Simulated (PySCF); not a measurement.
**B3LYP/6-31G(d) (spherical functions) run of CH4O2 (methanediol)**

What is the vertical ionisation energy of CH4O2 (methanediol) at B3LYP/6-31G* (spherical functions)? Input form: a Python script.

The results are computed with PySCF 2.14.0.

5 further runs of the same task are left out: 5 set aside as unsound or not needed.

## Step 1: The molecule

CH4O2: 7 atoms, total charge 0, spin state singlet. As SMILES, `OCO`. The coordinates come from a PBE0-D4/def2-TZVP relaxation. This is a higher conformer, about 15 kJ/mol above the lowest found by a separate search.

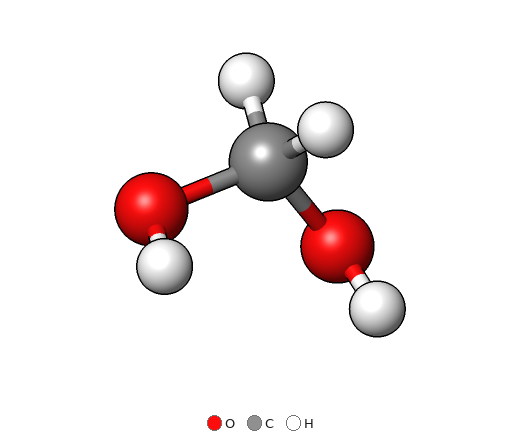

Viewed from a chosen angle; oxygen red, carbon grey, hydrogen white.

## Step 2: A single-point energy at B3LYP/6-31G(d) (spherical functions)

File input.py:

```python
from pyscf import gto, dft

mol = gto.M(
    atom='''
O       -1.179670      -0.442480      -0.114040
C       -0.056830       0.262760       0.326010
O        1.123360      -0.484850       0.321120
H       -1.170080      -0.494150      -1.073060
H        0.069750       1.188620      -0.253590
H       -0.249370       0.512030       1.369080
H        1.462850      -0.541920      -0.575520
''',
    basis='6-31g*',
    verbose=3,
    spin=0,
    max_memory=1860,
)

calc0 = dft.RKS(mol, xc='b3lyp')
calc0.conv_tol = 1e-10
calc0.grids.level = 5
calc0.kernel()
if not calc0.converged:
    calc0 = calc0.newton().run(calc0.mo_coeff, calc0.mo_occ)

energy = calc0.e_tot
print('E(%s) = %.9f' % ('B3LYP', energy))
```

Launch:

```console
$ OMP_NUM_THREADS=1 python input.py
```

What it wrote:

```text
converged SCF energy = -190.927035011292
E(B3LYP) = -190.927035011
```

Run time: 6 s. Hardware: 1 thread of Arm Neoverse V2, shared host; peak memory 0.28 GiB.

## Step 3: The doublet cation at the same level

File input.xyz:

```xyz
7
CH4O2
O     -1.179670    -0.442480    -0.114040
C     -0.056830     0.262760     0.326010
O      1.123360    -0.484850     0.321120
H     -1.170080    -0.494150    -1.073060
H      0.069750     1.188620    -0.253590
H     -0.249370     0.512030     1.369080
H      1.462850    -0.541920    -0.575520
```

File run.py:

```python
from pyscf import gto, dft

system = gto.Mole()
system.atom = 'input.xyz'
system.spin = 1
system.charge = 1
system.verbose = 3
system.max_memory = 1860
system.basis = '6-31g*'
system.build()

myscf = dft.UKS(system, xc='b3lyp')
myscf.conv_tol = 1e-10
myscf.grids.level = 5
myscf.kernel()
if not myscf.converged:
    myscf = myscf.newton().run(myscf.mo_coeff, myscf.mo_occ)

etot = myscf.e_tot
print('E(%s) = %.9f' % ('B3LYP', etot))
```

Launch:

```console
$ OMP_NUM_THREADS=1 python run.py
```

What it wrote:

```text
WARN: HOMO -0.367532964853632 >= LUMO -0.367532964853631

converged SCF energy = -190.524256515596  <S^2> = 0.75601201  2S+1 = 2.006003
E(B3LYP) = -190.524256516
```

Wall time 13 s (1 thread of Arm Neoverse V2, shared host); peak memory 0.3 GiB.

## Step 4: Summary of results

Level: B3LYP/6-31G* (spherical functions).

| quantity | value |
| --- | --- |
| singlet CH4O2: total energy | -190.92704 Eh |
| singlet CH4O2: dipole moment | 2.83 D |
| singlet CH4O2: HOMO energy | -7.71 eV |
| singlet CH4O2: LUMO energy | 1.54 eV |
| singlet CH4O2: HOMO–LUMO gap | 9.25 eV |
| doublet cation: total energy | -190.52426 Eh |
| doublet cation: HOMO energy (highest over α and β) | -15.87 eV |
| doublet cation: LUMO energy (lowest over α and β) | -14.07 eV |
| doublet cation: ⟨S²⟩ | 0.756 |
| vertical ionisation energy (to the doublet cation) | 10.960 eV |

Removing an electron at fixed nuclei costs 10.96 eV (1057 kJ/mol). The negative HOMO energy of the first species, 7.71 eV, lies 3.25 eV below that difference. Mulliken charges (doublet cation) run from -0.35 on O3 to +0.49 on H4; they depend strongly on the basis.
